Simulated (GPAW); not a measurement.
## Property calculation of BSiH4Cl

The run: property calculation of BSiH4Cl, SMILES B[SiH2]Cl. Method and program: PBE/real-space grid, RKS, scalar-relativistic datasets (GPAW 26.7.0).

The geometry comes from this level: GFN2-xTB.

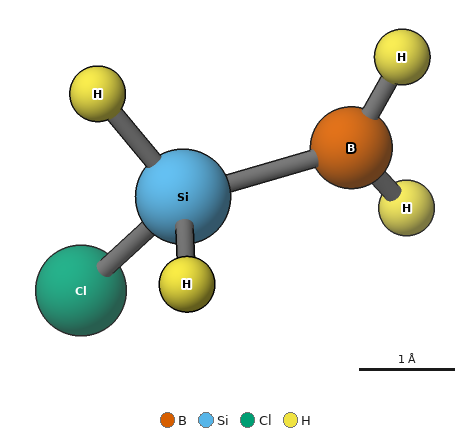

Fig. 1: The structure as given in the input (ball-and-stick view, seen at a tilt). Bond lengths as drawn: B–H 1.17 Å, B–Si 1.96 Å, Cl–Si 2.04 Å and H–Si 1.47 Å.

## Input (sp.py)
```python
import numpy as np
from ase.io import read
from ase.units import Debye
from gpaw import GPAW

atoms = read('mol.xyz')
atoms.center(vacuum=4.5)

gpaw_calc = GPAW(mode='fd', h=0.18, xc='PBE', maxiter=150, txt='-')
atoms.calc = gpaw_calc

energy = atoms.get_potential_energy()
print(f'Energy: {energy:.5f} eV')
forces = atoms.get_forces()
print('Forces (eV/Ang)')
for symbol, f in zip(atoms.symbols, forces):
    print(f'{symbol:2} {f[0]:9.4f} {f[1]:9.4f} {f[2]:9.4f}')
dipole = atoms.get_dipole_moment() / Debye
print(f'Dipole: {np.linalg.norm(dipole):.3f} D')
homo, lumo = gpaw_calc.get_homo_lumo()
print(f'HOMO = {homo:.3f} eV')
print(f'LUMO                    {lumo:.3f} eV')
print(f'Gap                     {lumo - homo:.3f} eV')
```

## File mol.xyz
```
7

B     -1.026860     0.006680    -0.684740
Si     0.568560    -0.127100     0.440740
Cl     1.802120     1.482290     0.196430
H     -1.560410    -0.954070    -1.085280
H     -1.506370     1.034260    -0.966130
H      0.270230    -0.161740     1.883040
H      1.452720    -1.280330     0.215940
```

Machine: 1 thread of Intel Xeon @ 2.70GHz, 189 GiB of memory available, shared host.

Launch command:
```bash
python3 sp.py
```

## What the program printed
```
__  _  _
 | _ |_)|_||  |
 |__||  | ||/\| - 26.7.0

units:  Angstrom and eV
cores:  1
OpenMP: False

Versions:
  Python: 3.12.14
  ASE:    3.29.0
  Numpy:  2.5.5
  Scipy:  1.18.1
  Libxc:  7.0.0

Input parameters:
  mode=FD(),
  h=0.18,
  maxiter=150,
  xc=XC(name='PBE')

Diagonalizing LCAO Hamiltonian
Converting LCAO to fd mode
        .-----------------------------.
       /|                             |
      / |                             |
     /  |                             |
    /   |                             |
   /    |                             |
  /     |                             |
 *      |                             |
 |      |                             |
 |      |           H                 |
 |      |               Cl            |
 |      |           Si                |
 |      |       HB    H               |
 |      |      H                      |
 |      |                             |
 |      .-----------------------------.
 |     /                             /
 |    /                             /
 |   /                             /
 |  /                             /
 | /                             /
 |/                             /
 *-----------------------------*

Atoms  # Å, Bohr magnetons
|   | symbol |        x |        y |        z |    initial magnetic moments |
|---|--------|----------|----------|----------|-----------------------------|
| 0 |      B | 5.033550 | 5.787010 | 4.900540 | ( 0.0000,  0.0000,  0.0000) |
| 1 |     Si | 6.628970 | 5.653230 | 6.026020 | ( 0.0000,  0.0000,  0.0000) |
| 2 |     Cl | 7.862530 | 7.262620 | 5.781710 | ( 0.0000,  0.0000,  0.0000) |
| 3 |      H | 4.500000 | 4.826260 | 4.500000 | ( 0.0000,  0.0000,  0.0000) |
| 4 |      H | 4.554040 | 6.814590 | 4.619150 | ( 0.0000,  0.0000,  0.0000) |
| 5 |      H | 6.330640 | 5.618590 | 7.468320 | ( 0.0000,  0.0000,  0.0000) |
| 6 |      H | 7.513130 | 4.500000 | 5.801220 | ( 0.0000,  0.0000,  0.0000) |

Unit cell  # Å
| periodic |         x |         y |         z |   lengths |    angles |
|----------|-----------|-----------|-----------|-----------|-----------|
|       no | 12.362530 |  0.000000 |  0.000000 | 12.362530 | 90.000000 |
|       no |  0.000000 | 11.762620 |  0.000000 | 11.762620 | 90.000000 |
|       no |  0.000000 |  0.000000 | 11.968320 | 11.968320 | 90.000000 |

Number of symmetries: 1
Symmetry operations  # r_c * U_cc + t_c -> r_c
|   | kind |            matrix            |
|---|------|------------------------------|
| 0 |  E   |  1, 0, 0,  0, 1, 0,  0, 0, 1 |

BZ-sampling:
  Number of BZ points: 1
  Number of IBZ points: 1

  Monkhorst-Pack size: [1, 1, 1]
  Monkhorst-Pack shift: [0, 0, 0]

K-points  # in reciprocal-cell coordinates
|   |                                coordinates |     weight |
|---|--------------------------------------------|------------|
| 0 | (  0.00000000,   0.00000000,   0.00000000) | 1.00000000 |

Uniform wave function grid shape: (np.int64(67), np.int64(63), np.int64(67))
Spin-components: 1 (collinear spins)
Bands:           15
Projectors:      27
Spin-degeneracy: 2
Datatype:        float64

  Storage: CPU
  Wave functions: 33_936_840 bytes (33_936_840 per core)

Parallelization:
  kpt:    1
  domain: 1
  band:   1

Density:
  Valence electrons: 18.0
  Components: 1
  Grid points: [68 64 68]
  Charge: 0.0  # |e|

Potential:
  Grid points: [68 64 68]

species:
  B:
    name:    Boron
    Z:       5.0
    valence: 3
    core:    2
    charge:  0.0  # [|e|]
    file:    B.PBE.gz
    compensation charges:
      type: gauss
      rc: 0.20  # [Å]
      lmax: 2
    cutoffs:
      filter: 1.14  # [Å]
      core: 1.38  # [Å]
    projectors
    | kind |    occ | energy [eV] | rcut [Å] |
    |------|--------|-------------|----------|
    |   2s |  2.000 |      -9.443 |    0.635 |
    |   2p |  1.000 |      -3.606 |    0.635 |
    |    s |        |      17.768 |    0.635 |
    |    p |        |      23.605 |    0.635 |
    |    d |        |       0.000 |    0.635 |

    Using partial waves for B as LCAO basis

  Si:
    name:    Silicon
    Z:       14.0
    valence: 4
    core:    10
    charge:  0.0  # [|e|]
    file:    Si.PBE.gz
    compensation charges:
      type: gauss
      rc: 0.33  # [Å]
      lmax: 2
    cutoffs:
      filter: 1.86  # [Å]
      core: 2.06  # [Å]
    projectors
    | kind |    occ | energy [eV] | rcut [Å] |
    |------|--------|-------------|----------|
    |   3s |  2.000 |     -10.812 |    1.058 |
    |   3p |  2.000 |      -4.081 |    1.058 |
    |    s |        |      16.399 |    1.058 |
    |    p |        |      23.130 |    1.058 |
    |    d |        |       0.000 |    1.058 |

    Using partial waves for Si as LCAO basis

  Cl:
    name:    Chlorine
    Z:       17.0
    valence: 7
    core:    10
    charge:  0.0  # [|e|]
    file:    Cl.PBE.gz
    compensation charges:
      type: gauss
      rc: 0.25  # [Å]
      lmax: 2
    cutoffs:
      filter: 1.40  # [Å]
      core: 1.49  # [Å]
    projectors
    | kind |    occ | energy [eV] | rcut [Å] |
    |------|--------|-------------|----------|
    |   3s |  2.000 |     -20.689 |    0.794 |
    |   3p |  5.000 |      -8.594 |    0.794 |
    |    s |        |       6.523 |    0.794 |
    |    p |        |      18.617 |    0.794 |
    |    d |        |       0.000 |    0.794 |

    Using partial waves for Cl as LCAO basis

  H:
    name:    Hydrogen
    Z:       1.0
    valence: 1
    core:    0
    charge:  0.0  # [|e|]
    file:    H.PBE.gz
    compensation charges:
      type: gauss
      rc: 0.15  # [Å]
      lmax: 2
    cutoffs:
      filter: 0.85  # [Å]
      core: 0.53  # [Å]
    projectors
    | kind |    occ | energy [eV] | rcut [Å] |
    |------|--------|-------------|----------|
    |   1s |  1.000 |      -6.494 |    0.476 |
    |    s |        |      20.717 |    0.476 |
    |    p |        |       0.000 |    0.476 |

    Using partial waves for H as LCAO basis

Reference energy: -21160.743862  # eV

eigensolver:
  PPCG
  Converge bands: occupied
  niter=2

density mixing:
  MSR1-Mixer
  Pratt-step length: 0.05
  Maximum mixing coefficient: 0.75
  Old densities: 10
  SVD Regularization: 0.005
  Good broyden scale: 1.0
  Trust region scale: 1.0
  Backstep threshold: 4.0
  History deletion threshold: 6.0
  Fourier metric: weight=20.0, sigma=0.015

occupation numbers:
  # Zero width

FastPoissonSolver using
    Stencil: 6*3+1=19 point O(h^6) finite-difference Laplacian
    FFT axes: []
    FST axes: [np.int64(1), np.int64(0), np.int64(2)]

xc functional:
  name: PBE with 2 nearest neighbor stencil
interpolation: tri-quintic # 5. degree polynomial

Initialization done in: 4.898 s

convergence criteria:
- Maximum [total energy] change in last 3 cyles: 0.0005 eV / valence electron
- Maximum integral of absolute [dens]ity change: 0.0001 electrons / valence electron
- Maximum integral of absolute [eigenst]ate change: 4e-08 eV^2 / valence electron
maximum number of iterations: 150

SCF iterations
|iter     |     time |      energy | eigst |  dens |
|---------|----------|-------------|-------|-------|
|iter:   1| 00:00:07 |  -29.581263 | +1.11 |       |
|iter:   2| 00:00:10 |  -29.417313 | +0.04 | -0.65 |
|iter:   3| 00:00:13 |  -27.590607 | +0.39 | -0.68 |
|iter:   4| 00:00:16 |  -27.482965 | -0.13 | -1.25 |
|iter:   5| 00:00:19 |  -27.485171 | -1.11 | -1.69 |
|iter:   6| 00:00:21 |  -27.488070c| -1.82 | -2.06 |
|iter:   7| 00:00:24 |  -27.488376c| -2.69 | -2.51 |
|iter:   8| 00:00:28 |  -27.488402c| -3.54 | -3.10 |
|iter:   9| 00:00:31 |  -27.488406c| -4.11 | -3.59 |
|iter:  10| 00:00:34 |  -27.488406c| -4.83 | -4.01c|
|iter:  11| 00:00:37 |  -27.488406c| -5.58 | -4.34c|
|iter:  12| 00:00:40 |  -27.488406c| -6.33 | -4.64c|
|iter:  13| 00:00:44 |  -27.488406c| -7.01 | -5.22c|
|iter:  14| 00:00:46 |  -27.488406c| -7.59c| -5.41c|

Converged in 14 steps
SCF loop duration: 40.437 s (2.888 s/step)
Energy contributions relative to reference atoms: (reference = -21160.743862)

Energy contributions:
  Kinetic:          36.344913
  Coulomb:         -37.030895
  Zero:              0.132053
  External:          0.000000
  Xc:              -26.934477
  Entropy:           0.000000
  Spinorbit:         0.000000
  ----------------------------
  Free energy:     -27.488406
  Extrapolated:    -27.488406

dipole moment: (-0.273291, -0.208310, -0.037445)  # |e|*Ang

Fermi level: -5.571
Eigenvalues  # (at kpt = [0.000, 0.000, 0.000])
| band index |      eig [eV] | occ [0-2] |
|------------|---------------|-----------|
|          0 |       -20.649 |     2.000 |
|          1 |       -14.055 |     2.000 |
|          2 |       -12.174 |     2.000 |
|          3 |        -9.704 |     2.000 |
|          4 |        -9.374 |     2.000 |
|          5 |        -8.800 |     2.000 |
|          6 |        -8.595 |     2.000 |
|          7 |        -7.456 |     2.000 |
|          8 |        -7.182 |     2.000 |
|          9 |        -3.960 |     0.000 |
|         10 |        -0.804 |     0.000 |
|         11 |        -0.249 |     0.000 |
|         12 |         0.196 |     0.000 |
|         13 |         0.541 |     0.000 |
|         14 |         0.670 |     0.000 |

Gap: 3.222 eV
Transition (v -> c):
  (s=0, k=0, n=8, [0.00, 0.00, 0.00]) -> (s=0, k=0, n=9, [0.00, 0.00, 0.00])
No difference between direct/indirect transitions
vacuum-level: 0.000  # V
Energy: -27.48841 eV

Forces  # eV/Ang
|        x |        y |        z |
|----------|----------|----------|
| -0.11550 | -0.10636 |  0.03862 |  # B    0
|  0.44356 | -0.22235 |  0.29759 |  # Si   1
|  0.50651 |  0.81308 | -0.16805 |  # Cl   2
| -0.33654 | -0.64694 | -0.23035 |  # H    3
| -0.22470 |  0.69946 | -0.16507 |  # H    4
| -0.40199 | -0.05550 |  0.46518 |  # H    5
|  0.13058 | -0.49219 | -0.21517 |  # H    6

Force computation time: 0.123  # s
Forces (eV/Ang)
B    -0.1155   -0.1064    0.0386
Si    0.4436   -0.2224    0.2976
Cl    0.5065    0.8131   -0.1680
H    -0.3365   -0.6469   -0.2304
H    -0.2247    0.6995   -0.1651
H    -0.4020   -0.0555    0.4652
H     0.1306   -0.4922   -0.2152
Dipole: 1.660 D
HOMO = -7.182 eV
LUMO                    -3.960 eV
Gap                     3.222 eV
```

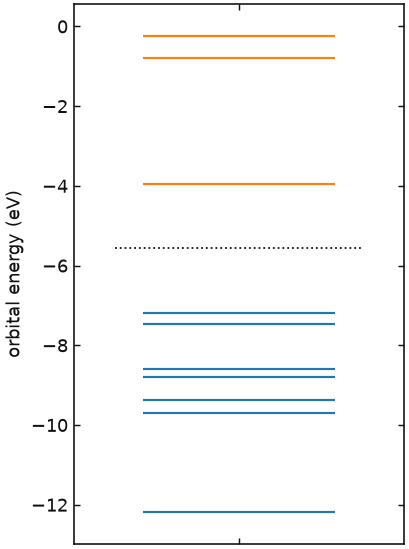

Fig. 2: Orbital energies near the frontier; the dotted line parts filled from empty levels, and levels within 0.02 eV of each other stand side by side. Highest filled −7.18 eV, lowest empty −3.96 eV, 3.22 eV apart.

## Key numbers

| quantity | value |
| --- | --- |
| outcome | converged |
| energy relative to the program's reference atoms | −27.4884 eV |
| largest force | 0.973 eV/Å |
| HOMO | −7.18 eV |
| LUMO | −3.96 eV |
| dipole moment | 1.66 D |
| wall time | 46 s |
| peak memory | 0.75 GiB |
